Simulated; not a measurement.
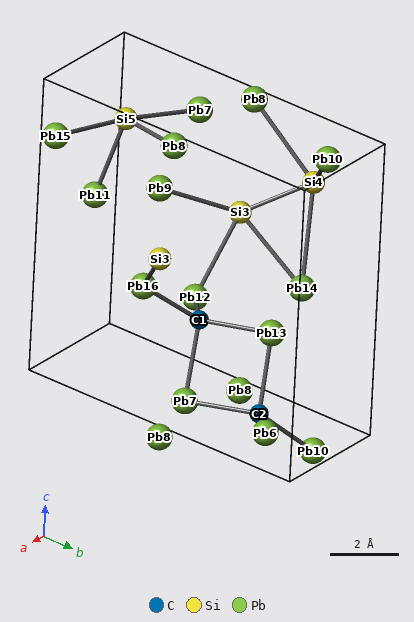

*The input geometry (ball-and-stick view of the cell of the calculation, set on other vectors, seen slightly off an axis; atoms are numbered from 1 in the order of the input). An atom can appear more than once, as a periodic image.*

**Run report: Pb11Si3C2, geometry relaxation (part 1 of 3)**

The run: geometry relaxation of Pb11Si3C2 (16 atoms in the cell). Method and program: DFT PBE, scalar-relativistic, plane waves, PAW, no spin polarisation.

The structure was built on a prototype by a generator; it need not be a known phase. It belongs to a series of runs on one base structure; here: elements placed on the diamond lattice with like neighbours, relaxed further on a centred mesh. Figures and captions count atoms from 1; the log counts them from 0 in places.

Input file
```yaml
crystal:
  lattice:
    - [-6.9888530966, 6.2372757301, -0.1236376046]
    - [-6.8244848554, 0.0407306366, 5.0386512012]
    - [0.4502770148, 6.5639151402, 5.5296588526]
  atoms:
    - { symbol: C, position: [0.5042229879, 0.0138234707, 0.2764353091] }
    - { symbol: C, position: [0.3633587076, 0.8708160401, 0.0858180933] }
    - { symbol: Si, position: [0.001026207, 0.529495182, 0.5616541538] }
    - { symbol: Si, position: [0.8925171245, 0.3366841895, 0.7977270636] }
    - { symbol: Si, position: [0.3241545213, 0.4549780835, 0.8959329946] }
    - { symbol: Pb, position: [0.0459191004, 0.0686542214, 0.117233048] }
    - { symbol: Pb, position: [0.5320339476, 0.0329039047, 0.9758150452] }
    - { symbol: Pb, position: [0.9684201419, 0.5207915387, 0.9707400389] }
    - { symbol: Pb, position: [0.8552076306, 0.9391873461, 0.5663591035] }
    - { symbol: Pb, position: [0.5000259004, 0.565065448, 0.0019281804] }
    - { symbol: Pb, position: [0.5150171876, 0.4218594241, 0.5436878486] }
    - { symbol: Pb, position: [0.8160045824, 0.8133937785, 0.2620446634] }
    - { symbol: Pb, position: [0.3310961079, 0.8625573278, 0.3835087212] }
    - { symbol: Pb, position: [0.9192412503, 0.3413686141, 0.4179070157] }
    - { symbol: Pb, position: [0.051243528, 0.9080175664, 0.8116764635] }
    - { symbol: Pb, position: [0.3770847005, 0.3206894742, 0.3438537938] }
  symmetry: { detect: false }
basis:
  ecutwfc: 420
kpoints:
  mp_grid: { grid: [3, 3, 3] }
hamiltonian:
  xc: pbe
scf:
  occupations: { method: gaussian, width: 0.1 }
  lower_state_search: "off"
output:
  forces: true
  stress: true
  eigenvalues: true
relax:
  adjacent_minimum: "off"
  f_tol: 0.04
  max_steps: 25
  cell: { stress_tol: 0.3 }
```

Run on 4 threads of Intel Xeon (Granite Rapids), 192 GiB of memory available, shared host.

Run as:
```bash
dft run input.yaml --threads 4 --pin off --max-ram 9216MiB --backend cpu --events-out ev --progress --plain --runs-dir out
```

Log
```
Engine: dft, x86_64-unknown-linux-gnu
Pseudopotentials: kind: paw
Pseudopotential: C, paw, valence charge 4, recommended cutoff 420 eV (normal), C.paw
Pseudopotential: Si, paw, valence charge 4, recommended cutoff 420 eV (normal), Si.paw
Pseudopotential: Pb, paw, valence charge 14, recommended cutoff 420 eV (normal), Pb.paw
Functional definition: PBE
  parameter kappa = 0.804
  parameter beta = 0.06672455060314922
  exchange = pbe_x(kappa = kappa, mu = beta*pi^2/3)
  correlation = pbe_c(beta = beta)
Crystal: 16 atoms, lattice volume = 484.638 Å³
Basis set: ecut = 420 eV, 9503 PW (Γ), exchange–correlation on 128×120×120 points (8 copies of the dense FFT grid, shifted against one another)
Bands: 105, of which v1, the nominal top of the filled ones, is band 87 counted from 1 (86 counted from 0)
Symmetry: 1 space group operations
k-points: 14 of 27 (time reversal used)
Non-local potential: C, projectors of the file, l = 0: 2, l = 1: 2, l = 2: 1
Non-local potential: Si, projectors of the file, l = 0: 2, l = 1: 2, l = 2: 2
Non-local potential: Pb, projectors of the file, l = 0: 2, l = 1: 2, l = 2: 2, l = 3: 2
PAW form: soft (Blöchl's): semilocal exchange-correlation on the pseudo side does not see the compensation charge
PAW one-centre angular grid: C, 110 points (default); XC on 64 Gauss nodes
PAW one-centre angular grid: Si, 110 points (default); XC on 64 Gauss nodes
PAW one-centre angular grid: Pb, 590 points (default); XC on 64 Gauss nodes
Initial density: superposition of atomic densities (neutral atoms: chi_scale 0, normalization atom), corrected by the library's trained network
Initial wavefunctions: pseudopotential atomic-orbital guess
Functional: x = pbe(κ = 0.804, μ = 0.2195149727645171), c = pbe(β = 0.06672455060314922)
SCF iter   1: F=—  HF=-133369.251958 eV  |F-HF|=—  |Δ(HF+E_count)|=         —  Δρ=2.27e-3  dr2=8.81e-2  ethr=1.77e-3  ⟨swp⟩=7.6  Hψ=6288  notcnv=0  defer=4
preconditioner: auto → LDOS  [metal: Δε(μ)=0.020 eV  Ē_g=14.611 eV  σ=0.100 eV  W_gap=0.11  n_scr=94 (ndim 8)  ℏωp=22.2 eV  f_vac=0.046  D(μ)=8.58/eV (n_scr^D=48)  β→1.0]
SCF iter   2: F=—  HF=-133369.250361 eV  |F-HF|=—  |Δ(HF+E_count)|=   1.60e-3  Δρ=1.23e-3  dr2=1.18e-2  ethr=5.06e-5  ⟨swp⟩=3.0  Hψ=3006  notcnv=0  defer=8
SCF iter   3: F=—  HF=-133369.248847 eV  |F-HF|=—  |Δ(HF+E_count)|=   1.51e-3  Δρ=6.31e-4  dr2=4.04e-3  ethr=6.80e-6  ⟨swp⟩=2.0  Hψ=2541  notcnv=0  defer=8
SCF iter   4: F=—  HF=-133369.248003 eV  |F-HF|=—  |Δ(HF+E_count)|=   8.45e-4  Δρ=2.42e-4  dr2=6.43e-4  ethr=2.32e-6  ⟨swp⟩=2.9  Hψ=2626  notcnv=0  defer=8
SCF iter   5: F=—  HF=-133369.247865 eV  |F-HF|=—  |Δ(HF+E_count)|=   1.38e-4  Δρ=5.90e-5  dr2=4.35e-5  ethr=3.70e-7  ⟨swp⟩=3.0  Hψ=2639  notcnv=0  defer=8
SCF iter   6: F=—  HF=-133369.248146 eV  |F-HF|=—  |Δ(HF+E_count)|=   2.82e-4  Δρ=1.12e-5  dr2=1.01e-6  ethr=2.50e-8  ⟨swp⟩=2.6  Hψ=2663  notcnv=0  defer=8
SCF iter   7: F=-133369.248146 eV  HF=-133369.248146 eV  |F-HF|=2.86e-8  |Δ(HF+E_count)|=   1.69e-8  Δρ=3.19e-6  dr2=7.88e-8  ethr=5.75e-11  ⟨swp⟩=11.6  Hψ=9600  notcnv=0
SCF 1 converged in 7 iterations: F = -133369.248146 eV  dr2 = 7.88e-8
  greatest PAW one-centre occupation: 0.979 electrons in one spin orbital (limit 2), on the Pb atom at site 6 (counted from 0), in its partial waves of l = 2
relax step   1: F+E_penalty+E_count = -133369.24814638 eV  Δ(F+E_penalty+E_count) = +0.000e0 eV  max|allowed force component| = 2.194e-1 eV/Å  Δτ_max = 0.0000 Å  P = +0.402 GPa  Ω = 484.638 Å³  (7 SCF iters, dr2 threshold 1.00e-7 eV, accepted)
Crystal: 16 atoms, lattice volume = 497.094 Å³
Basis set: ecut = 420 eV, 9715 PW (Γ), exchange–correlation on 128×120×120 points (8 copies of the dense FFT grid, shifted against one another)
Initial density: handed on by an earlier stage of this run
Initial wavefunctions: those handed on with the density
iter 1 solved again at ethr=3.73e-5 eV; its pass at ethr=3.10e-3 eV (dr2=6.50e-2 eV) is discarded
SCF iter   1: F=—  HF=-133369.306057 eV  |F-HF|=—  |Δ(HF+E_count)|=         —  Δρ=3.32e-3  dr2=6.43e-2  ethr=3.73e-5  ⟨swp⟩=2.1  Hψ=7881  notcnv=0
preconditioner: auto → LDOS  [metal: Δε(μ)=0.032 eV  Ē_g=14.552 eV  σ=0.100 eV  W_gap=0.18  n_scr=98 (ndim 8)  ℏωp=22.0 eV  f_vac=0.050  D(μ)=7.58/eV (n_scr^D=40)  β→1.0]
SCF iter   2: F=—  HF=-133369.299144 eV  |F-HF|=—  |Δ(HF+E_count)|=   6.91e-3  Δρ=1.60e-3  dr2=1.65e-2  ethr=3.70e-5  ⟨swp⟩=2.3  Hψ=2605  notcnv=0
SCF iter   3: F=—  HF=-133369.295304 eV  |F-HF|=—  |Δ(HF+E_count)|=   3.84e-3  Δρ=5.46e-4  dr2=2.46e-3  ethr=9.46e-6  ⟨swp⟩=2.0  Hψ=2656  notcnv=0
SCF iter   4: F=—  HF=-133369.294765 eV  |F-HF|=—  |Δ(HF+E_count)|=   5.39e-4  Δρ=1.31e-4  dr2=1.30e-4  ethr=1.41e-6  ⟨swp⟩=2.0  Hψ=2583  notcnv=0
SCF iter   5: F=—  HF=-133369.295053 eV  |F-HF|=—  |Δ(HF+E_count)|=   2.88e-4  Δρ=3.68e-5  dr2=1.08e-5  ethr=7.49e-8  ⟨swp⟩=2.0  Hψ=1961  notcnv=0
SCF iter   6: F=-133369.295054 eV  HF=-133369.295055 eV  |F-HF|=1.99e-7  |Δ(HF+E_count)|=   1.65e-6  Δρ=9.29e-6  dr2=6.09e-7  ethr=9.20e-10  ⟨swp⟩=9.4  Hψ=7728  notcnv=0
SCF 2 converged in 6 iterations: F = -133369.295054 eV  dr2 = 6.09e-7
relax step   2: F+E_penalty+E_count = -133369.29505435 eV  Δ(F+E_penalty+E_count) = -4.691e-2 eV  max|allowed force component| = 2.882e-1 eV/Å  Δτ_max = 0.1913 Å  P = -0.418 GPa  Ω = 497.094 Å³  energy of the carried Pulay correction = -2.876e-3 eV  (6 SCF iters, dr2 threshold 1.60e-6 eV, accepted)
Crystal: 16 atoms, lattice volume = 494.331 Å³
Basis set: ecut = 420 eV, 9663 PW (Γ), exchange–correlation on 128×120×120 points (8 copies of the dense FFT grid, shifted against one another)
iter 1 solved again at ethr=8.23e-6 eV; its pass at ethr=3.10e-3 eV (dr2=1.43e-2 eV) is discarded
SCF iter   1: F=—  HF=-133369.345321 eV  |F-HF|=—  |Δ(HF+E_count)|=         —  Δρ=1.71e-3  dr2=1.50e-2  ethr=8.23e-6  ⟨swp⟩=2.2  Hψ=8046  notcnv=0
preconditioner: auto → LDOS  [metal: Δε(μ)=0.009 eV  Ē_g=14.558 eV  σ=0.100 eV  W_gap=0.05  n_scr=98 (ndim 8)  ℏωp=22.0 eV  f_vac=0.047  D(μ)=8.07/eV (n_scr^D=44)  β→1.0]
SCF iter   2: F=—  HF=-133369.343856 eV  |F-HF|=—  |Δ(HF+E_count)|=   1.46e-3  Δρ=8.11e-4  dr2=4.53e-3  ethr=8.23e-6  ⟨swp⟩=2.0  Hψ=2713  notcnv=0
SCF iter   3: F=—  HF=-133369.342860 eV  |F-HF|=—  |Δ(HF+E_count)|=   9.96e-4  Δρ=2.64e-4  dr2=6.50e-4  ethr=2.60e-6  ⟨swp⟩=2.0  Hψ=2675  notcnv=0
SCF iter   4: F=—  HF=-133369.343028 eV  |F-HF|=—  |Δ(HF+E_count)|=   1.68e-4  Δρ=6.40e-5  dr2=3.17e-5  ethr=3.74e-7  ⟨swp⟩=2.0  Hψ=2662  notcnv=0
SCF iter   5: F=—  HF=-133369.343027 eV  |F-HF|=—  |Δ(HF+E_count)|=   8.92e-7  Δρ=1.72e-5  dr2=2.38e-6  ethr=1.82e-8  ⟨swp⟩=2.0  Hψ=1925  notcnv=0
SCF iter   6: F=-133369.343027 eV  HF=-133369.343027 eV  |F-HF|=7.46e-8  |Δ(HF+E_count)|=   3.62e-7  Δρ=4.94e-6  dr2=1.73e-7  ethr=9.20e-10  ⟨swp⟩=8.3  Hψ=7016  notcnv=0
SCF 3 converged in 6 iterations: F = -133369.343027 eV  dr2 = 1.73e-7
relax step   3: F+E_penalty+E_count = -133369.34302720 eV  Δ(F+E_penalty+E_count) = -4.797e-2 eV  max|allowed force component| = 1.038e-1 eV/Å  Δτ_max = 0.1031 Å  P = -0.222 GPa  Ω = 494.331 Å³  energy of the carried Pulay correction = -2.244e-3 eV  (6 SCF iters, dr2 threshold 1.60e-6 eV, accepted)
Crystal: 16 atoms, lattice volume = 488.287 Å³
Basis set: ecut = 420 eV, 9543 PW (Γ), exchange–correlation on 128×120×120 points (8 copies of the dense FFT grid, shifted against one another)
iter 1 solved again at ethr=6.13e-5 eV; its pass at ethr=3.10e-3 eV (dr2=1.07e-1 eV) is discarded
SCF iter   1: F=—  HF=-133369.392652 eV  |F-HF|=—  |Δ(HF+E_count)|=         —  Δρ=3.60e-3  dr2=1.09e-1  ethr=6.13e-5  ⟨swp⟩=2.2  Hψ=8024  notcnv=0
preconditioner: auto → LDOS  [metal: Δε(μ)=0.031 eV  Ē_g=14.585 eV  σ=0.100 eV  W_gap=0.17  n_scr=98 (ndim 8)  ℏωp=22.2 eV  f_vac=0.045  D(μ)=6.32/eV (n_scr^D=26)  β→1.0]
SCF iter   2: F=—  HF=-133369.377295 eV  |F-HF|=—  |Δ(HF+E_count)|=   1.54e-2  Δρ=1.73e-3  dr2=2.79e-2  ethr=6.13e-5  ⟨swp⟩=2.9  Hψ=2820  notcnv=0
SCF iter   3: F=—  HF=-133369.371776 eV  |F-HF|=—  |Δ(HF+E_count)|=   5.52e-3  Δρ=5.29e-4  dr2=2.87e-3  ethr=1.61e-5  ⟨swp⟩=2.0  Hψ=2670  notcnv=0
SCF iter   4: F=—  HF=-133369.371148 eV  |F-HF|=—  |Δ(HF+E_count)|=   6.28e-4  Δρ=1.19e-4  dr2=1.18e-4  ethr=1.65e-6  ⟨swp⟩=2.0  Hψ=2690  notcnv=0
SCF iter   5: F=—  HF=-133369.371446 eV  |F-HF|=—  |Δ(HF+E_count)|=   2.97e-4  Δρ=3.43e-5  dr2=6.85e-6  ethr=6.79e-8  ⟨swp⟩=3.0  Hψ=2830  notcnv=0
SCF iter   6: F=—  HF=-133369.371450 eV  |F-HF|=—  |Δ(HF+E_count)|=   3.97e-6  Δρ=1.17e-5  dr2=1.12e-6  ethr=3.87e-10  ⟨swp⟩=10.6  Hψ=7963  notcnv=0
SCF iter   7: F=-133369.371450 eV  HF=-133369.371450 eV  |F-HF|=3.17e-9  |Δ(HF+E_count)|=    0.00e0  Δρ=3.21e-6  dr2=6.31e-8  ethr=3.87e-10  ⟨swp⟩=5.0  Hψ=5339  notcnv=0
SCF 4 converged in 7 iterations: F = -133369.371450 eV  dr2 = 6.31e-8
relax step   4: F+E_penalty+E_count = -133369.37144957 eV  Δ(F+E_penalty+E_count) = -2.842e-2 eV  max|allowed force component| = 1.832e-1 eV/Å  Δτ_max = 0.2000 Å  P = +0.242 GPa  Ω = 488.287 Å³  energy of the carried Pulay correction = -8.498e-4 eV  (7 SCF iters, dr2 threshold 6.73e-7 eV, accepted)
Crystal: 16 atoms, lattice volume = 490.977 Å³
Basis set: ecut = 420 eV, 9597 PW (Γ), exchange–correlation on 128×120×120 points (8 copies of the dense FFT grid, shifted against one another)
iter 1 solved again at ethr=1.31e-5 eV; its pass at ethr=3.10e-3 eV (dr2=2.28e-2 eV) is discarded
SCF iter   1: F=—  HF=-133369.391333 eV  |F-HF|=—  |Δ(HF+E_count)|=         —  Δρ=1.52e-3  dr2=2.16e-2  ethr=1.31e-5  ⟨swp⟩=2.1  Hψ=7758  notcnv=0
preconditioner: auto → LDOS  [metal: Δε(μ)=0.019 eV  Ē_g=14.579 eV  σ=0.100 eV  W_gap=0.11  n_scr=98 (ndim 8)  ℏωp=22.1 eV  f_vac=0.047  D(μ)=7.31/eV (n_scr^D=38)  β→1.0]
SCF iter   2: F=—  HF=-133369.387836 eV  |F-HF|=—  |Δ(HF+E_count)|=   3.50e-3  Δρ=6.95e-4  dr2=4.20e-3  ethr=1.24e-5  ⟨swp⟩=3.0  Hψ=3003  notcnv=0
SCF iter   3: F=—  HF=-133369.387070 eV  |F-HF|=—  |Δ(HF+E_count)|=   7.66e-4  Δρ=2.28e-4  dr2=5.21e-4  ethr=2.41e-6  ⟨swp⟩=2.0  Hψ=2644  notcnv=0
SCF iter   4: F=—  HF=-133369.387256 eV  |F-HF|=—  |Δ(HF+E_count)|=   1.87e-4  Δρ=5.20e-5  dr2=2.42e-5  ethr=2.99e-7  ⟨swp⟩=2.0  Hψ=2683  notcnv=0
SCF iter   5: F=-133369.387254 eV  HF=-133369.387254 eV  |F-HF|=3.08e-7  |Δ(HF+E_count)|=   2.40e-6  Δρ=1.44e-5  dr2=1.23e-6  ethr=9.20e-10  ⟨swp⟩=7.5  Hψ=7902  notcnv=0
SCF 5 converged in 5 iterations: F = -133369.387254 eV  dr2 = 1.23e-6
relax step   5: F+E_penalty+E_count = -133369.38725412 eV  Δ(F+E_penalty+E_count) = -1.580e-2 eV  max|allowed force component| = 5.039e-2 eV/Å  Δτ_max = 0.0767 Å  P = -0.012 GPa  Ω = 490.977 Å³  energy of the carried Pulay correction = -1.473e-3 eV  (5 SCF iters, dr2 threshold 1.60e-6 eV, accepted)
Crystal: 16 atoms, lattice volume = 492.217 Å³
Basis set: ecut = 420 eV, 9613 PW (Γ), exchange–correlation on 128×120×120 points (8 copies of the dense FFT grid, shifted against one another)
iter 1 solved again at ethr=2.32e-5 eV; its pass at ethr=3.10e-3 eV (dr2=4.04e-2 eV) is discarded
SCF iter   1: F=—  HF=-133369.390739 eV  |F-HF|=—  |Δ(HF+E_count)|=         —  Δρ=2.25e-3  dr2=3.92e-2  ethr=2.32e-5  ⟨swp⟩=2.3  Hψ=7972  notcnv=0
preconditioner: auto → LDOS  [metal: Δε(μ)=0.033 eV  Ē_g=14.578 eV  σ=0.100 eV  W_gap=0.18  n_scr=98 (ndim 8)  ℏωp=22.1 eV  f_vac=0.047  D(μ)=6.02/eV (n_scr^D=24)  β→1.0]
SCF iter   2: F=—  HF=-133369.385725 eV  |F-HF|=—  |Δ(HF+E_count)|=   5.01e-3  Δρ=1.23e-3  dr2=1.43e-2  ethr=2.25e-5  ⟨swp⟩=2.0  Hψ=2644  notcnv=0
SCF iter   3: F=—  HF=-133369.382437 eV  |F-HF|=—  |Δ(HF+E_count)|=   3.29e-3  Δρ=3.40e-4  dr2=1.15e-3  ethr=8.24e-6  ⟨swp⟩=2.0  Hψ=2684  notcnv=0
SCF iter   4: F=—  HF=-133369.382201 eV  |F-HF|=—  |Δ(HF+E_count)|=   2.36e-4  Δρ=7.73e-5  dr2=4.83e-5  ethr=6.60e-7  ⟨swp⟩=2.0  Hψ=2637  notcnv=0
SCF iter   5: F=—  HF=-133369.382490 eV  |F-HF|=—  |Δ(HF+E_count)|=   2.89e-4  Δρ=2.26e-5  dr2=3.22e-6  ethr=2.78e-8  ⟨swp⟩=3.0  Hψ=2740  notcnv=0
SCF iter   6: F=—  HF=-133369.382491 eV  |F-HF|=—  |Δ(HF+E_count)|=   1.44e-6  Δρ=8.49e-6  dr2=5.43e-7  ethr=1.85e-9  ⟨swp⟩=2.0  Hψ=2691  notcnv=0
SCF iter   7: F=-133369.382491 eV  HF=-133369.382491 eV  |F-HF|=1.01e-8  |Δ(HF+E_count)|=   5.88e-9  Δρ=1.97e-6  dr2=1.84e-8  ethr=9.12e-11  ⟨swp⟩=8.6  Hψ=7070  notcnv=0
SCF 6 converged in 7 iterations: F = -133369.382491 eV  dr2 = 1.84e-8
relax step   6: F+E_penalty+E_count = -133369.38249122 eV  Δ(F+E_penalty+E_count) = +4.763e-3 eV  max|allowed force component| = 6.999e-2 eV/Å  Δτ_max = 0.1263 Å  P = -0.060 GPa  Ω = 492.217 Å³  energy of the carried Pulay correction = -1.758e-3 eV  (7 SCF iters, dr2 threshold 1.59e-7 eV, rejected (line search))
```

Time and hardware: the PBE cell relaxation behind this (16 atoms in its input) took 1.7 min of wall time on 4 threads of Intel Xeon 6975P-C (Granite Rapids). The machine was shared with other jobs. The program was a development build.
